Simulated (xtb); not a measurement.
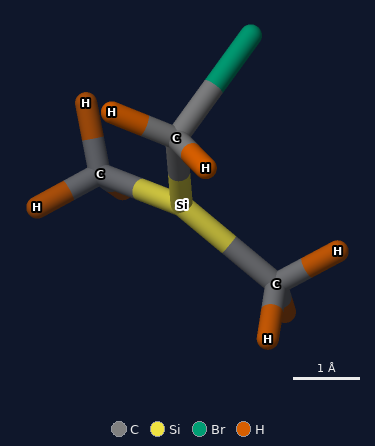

Fig. 1: The structure (stick view, seen at an oblique angle).

**C$_{3}$H$_{8}$BrSi (charge +1): frequency calculation (part 1 of 2)**

System: C$_{3}$H$_{8}$BrSi, charge +1, SMILES C[Si+](C)CBr.
Method: GFN2-xTB (xtb 6.7.1 later snapshot).

The geometry was optimised with GFN2-xTB.

## The program's output
```
* xtb version 6.7.1
   ID    Z sym.   atoms
    1    6 C      1, 3, 4
    2   14 Si     2
    3   35 Br     5
    4    1 H      6-13

           -------------------------------------------------
          |                Calculation Setup                |
           -------------------------------------------------

          program call               : xtb geom.xyz --hess --gfn 2 --chrg 1
          coordinate file            : geom.xyz
          omp threads                :                     1

           -------------------------------------------------
          |                 G F N 2 - x T B                 |
           -------------------------------------------------

      * Hamiltonian:
        H0-scaling (s, p, d)           1.850000    2.230000    2.230000
        zeta-weighting                 0.500000
      * Dispersion:
        s8                             2.700000
        a1                             0.520000
        a2                             5.000000
        s9                             5.000000
      * Repulsion:
        kExp                           1.500000    1.000000
        rExp                           1.000000
      * Coulomb:
        alpha                          2.000000
        third order                    shell-resolved
        anisotropic                    true
        a3                             3.000000
        a5                             4.000000
        cn-shift                       1.200000
        cn-exp                         4.000000
        max-rad                        5.000000

          ...................................................
          :                      SETUP                      :
          :.................................................:
          :  # basis functions                  40          :
          :  # atomic orbitals                  38          :
          :  # shells                           20          :
          :  # electrons                        30          :
          :  max. iterations                   250          :
          :  Hamiltonian                  GFN2-xTB          :
          :  restarted?                      false          :
          :  GBSA solvation                  false          :
          :  PC potential                    false          :
          :  electronic temp.          300.0000000     K    :
          :  accuracy                    1.0000000          :
          :  -> integral cutoff          0.2500000E+02      :
          :  -> integral neglect         0.1000000E-07      :
          :  -> SCF convergence          0.1000000E-05 Eh   :
          :  -> wf. convergence          0.1000000E-03 e    :
          :  Broyden damping             0.4000000          :
          :  net charge                          1          :
          :  unpaired electrons                  0          :
          ...................................................

 iter      E             dE          RMSdq      gap      omega  full diag
   1    -15.8701987 -0.158702E+02  0.641E+00    4.55       0.0  T
   2    -15.9939535 -0.123755E+00  0.750E+00    2.06       1.0  T
   3    -16.0198208 -0.258673E-01  0.634E+00    2.33       1.0  T
   4    -15.9641135  0.557074E-01  0.276E+00    1.24       1.0  T
   5    -16.0326516 -0.685382E-01  0.166E+00    2.31       1.0  T
   6    -16.0329442 -0.292554E-03  0.912E-01    2.25       1.0  T
   7    -16.0346732 -0.172898E-02  0.359E-01    2.44       1.0  T
   8    -16.0348474 -0.174178E-03  0.205E-01    2.42       1.0  T
   9    -16.0348055  0.418447E-04  0.116E-01    2.40       1.0  T
  10    -16.0348827 -0.771448E-04  0.740E-02    2.44       1.0  T
  11    -16.0348884 -0.572296E-05  0.148E-02    2.46       1.9  T
  12    -16.0348884 -0.645126E-07  0.661E-03    2.46       4.2  T
  13    -16.0348886 -0.146770E-06  0.321E-03    2.46       8.6  T
  14    -16.0348886 -0.476525E-08  0.244E-03    2.46      11.4  T
  15    -16.0348886 -0.965561E-08  0.178E-03    2.46      15.5  T
  16    -16.0348886 -0.161207E-07  0.133E-03    2.46      20.9  T
  17    -16.0348886 -0.119105E-08  0.619E-04    2.46      44.8  T
  18    -16.0348886  0.132752E-08  0.423E-04    2.46      65.6  T

   *** convergence criteria satisfied after 18 iterations ***

         #    Occupation            Energy/Eh            Energy/eV
      -------------------------------------------------------------
         1        2.0000           -0.9857270             -26.8230
       ...           ...                  ...                  ...
         9        2.0000           -0.6561293             -17.8542
        10        2.0000           -0.6550950             -17.8260
        11        2.0000           -0.6476035             -17.6222
        12        2.0000           -0.6269972             -17.0615
        13        2.0000           -0.6247337             -16.9999
        14        2.0000           -0.5548269             -15.0976
        15        2.0000           -0.5536908             -15.0667 (HOMO)
        16                         -0.4633036             -12.6071 (LUMO)
        17                         -0.3896007             -10.6016
        18                         -0.3686711             -10.0321
        19                         -0.3370868              -9.1726
        20                         -0.3291579              -8.9568
       ...                                ...                  ...
        38                          0.3877733              10.5518
      -------------------------------------------------------------
                  HL-Gap            0.0903872 Eh            2.4596 eV
             Fermi-level           -0.5084972 Eh          -13.8369 eV

 SCC (total)                   0 d,  0 h,  0 min,  0.014 sec
 SCC setup                      ...        0 min,  0.000 sec (  0.803%)
 Dispersion                     ...        0 min,  0.000 sec (  0.450%)
 classical contributions        ...        0 min,  0.000 sec (  0.101%)
 integral evaluation            ...        0 min,  0.001 sec ( 10.458%)
 iterations                     ...        0 min,  0.009 sec ( 64.997%)
 molecular gradient             ...        0 min,  0.003 sec ( 22.307%)
 printout                       ...        0 min,  0.000 sec (  0.779%)

         :::::::::::::::::::::::::::::::::::::::::::::::::::::
         ::                     SUMMARY                     ::
         :::::::::::::::::::::::::::::::::::::::::::::::::::::
         :: total energy             -15.857528208242 Eh    ::
         :: gradient norm              0.000038158851 Eh/a0 ::
         :: HOMO-LUMO gap              2.459561441976 eV    ::
         ::.................................................::
         :: SCC energy               -16.034856564267 Eh    ::
         :: -> isotropic ES            0.113512329801 Eh    ::
         :: -> anisotropic ES         -0.020225227783 Eh    ::
         :: -> anisotropic XC         -0.001353731125 Eh    ::
         :: -> dispersion             -0.007551364324 Eh    ::
         :: repulsion energy           0.177328356025 Eh    ::
         :: add. restraining           0.000000000000 Eh    ::
         :: total charge               1.000000000000 e     ::
         :::::::::::::::::::::::::::::::::::::::::::::::::::::

           -------------------------------------------------
          |                Numerical Hessian                |
           -------------------------------------------------
step length          :   0.00500
SCC accuracy         :   0.30000
Hessian scale factor :   1.00000
frozen atoms in %    :   0.00000    0
RMS gradient         :   0.00004
estimated CPU  time      0.01 min

writing file <hessian>, containing the non-mass-weighted Hessian matrix in atomic units (Eₕ/Bohr²).

 projected vibrational frequencies (cm⁻¹)
eigval :       -0.00    -0.00     0.00     0.00     0.00     0.00
eigval :       22.85    40.89    46.13    78.69   153.13   172.90
eigval :      230.06   518.14   644.88   712.74   764.58   768.34
eigval :      800.07   826.09   870.22   873.31  1012.98  1123.94
eigval :     1337.85  1344.87  1376.32  1378.24  1385.69  1387.08
eigval :     1390.29  2971.88  2977.00  2987.00  2990.84  2994.74
eigval :     2997.58  3003.92  3010.23
           -------------------------------------------------
          |                Property Printout                |
           -------------------------------------------------

    * Orbital Energies and Occupations

         #    Occupation            Energy/Eh            Energy/eV
      -------------------------------------------------------------
         1        2.0000           -0.9857274             -26.8230
       ...           ...                  ...                  ...
         3        2.0000           -0.7702376             -20.9592
         4        2.0000           -0.7660607             -20.8456
         5        2.0000           -0.7278048             -19.8046
         6        2.0000           -0.6779160             -18.4470
         7        2.0000           -0.6648605             -18.0918
         8        2.0000           -0.6607324             -17.9794
         9        2.0000           -0.6561296             -17.8542
        10        2.0000           -0.6550954             -17.8261
        11        2.0000           -0.6476040             -17.6222
        12        2.0000           -0.6269955             -17.0614
        13        2.0000           -0.6247325             -16.9998
        14        2.0000           -0.5548280             -15.0976
        15        2.0000           -0.5536916             -15.0667 (HOMO)
        16                         -0.4632966             -12.6069 (LUMO)
        17                         -0.3895997             -10.6015
        18                         -0.3686678             -10.0320
        19                         -0.3370840              -9.1725
        20                         -0.3291538              -8.9567
        21                         -0.2326473              -6.3307
        22                         -0.2303031              -6.2669
        23                         -0.1067303              -2.9043
        24                         -0.1055123              -2.8711
        25                         -0.0944454              -2.5700
        26                         -0.0727197              -1.9788
       ...                                ...                  ...
        38                          0.3877763              10.5519
      -------------------------------------------------------------
                  HL-Gap            0.0903949 Eh            2.4598 eV
             Fermi-level           -0.5084941 Eh          -13.8368 eV

     #   Z          covCN         q      C6AA      α(0)
     1   6          3.651    -0.213    25.103     7.197
     2  14          2.924     0.614   166.924    28.291
     3   6          3.651    -0.214    25.113     7.198
     4   6          3.633    -0.099    22.816     6.875
     5  35          1.204    -0.140   188.933    22.162
     6   1          0.924     0.131     1.531     1.935
     7   1          0.924     0.147     1.413     1.859
     8   1          0.924     0.134     1.503     1.917
     9   1          0.924     0.138     1.478     1.901
    10   1          0.924     0.145     1.426     1.867
    11   1          0.925     0.129     1.546     1.945
    12   1          0.925     0.115     1.657     2.013
    13   1          0.925     0.115     1.658     2.013

 Mol. C6AA /au·bohr⁶  :       2580.992876
 Mol. C8AA /au·bohr⁸  :     107992.069134
 Mol. α(0) /au        :         87.173524

Wiberg/Mayer (AO) data.
largest (>0.10) Wiberg bond orders for each atom

 ---------------------------------------------------------------------------
     #   Z sym  total        # sym  WBO       # sym  WBO       # sym  WBO
 ---------------------------------------------------------------------------
     1   6      3.979 --     2      1.052     6      0.941     8      0.934
                             7      0.924
     2  14      3.390 --     1      1.052     3      1.051     4      0.904
     3   6      3.979 --     2      1.051    11      0.943     9      0.930
                            10      0.926
     4   6      3.944 --     5      0.995    13      0.960    12      0.959
                             2      0.904
     5  35      1.115 --     4      0.995
     6   1      0.983 --     1      0.941
     7   1      0.978 --     1      0.924
     8   1      0.982 --     1      0.934
     9   1      0.981 --     3      0.930
    10   1      0.979 --     3      0.926
    11   1      0.983 --     3      0.943
    12   1      0.987 --     4      0.959
    13   1      0.987 --     4      0.960
```

Cost: a run of the xtb calculation behind this (13 atoms in its input) took 0.73 s of wall time on one thread of Arm Neoverse N1. Command: `xtb geom.xyz --hess --gfn 2 --chrg 1 > geom.out`. The host was shared with other jobs, which can slow a run.
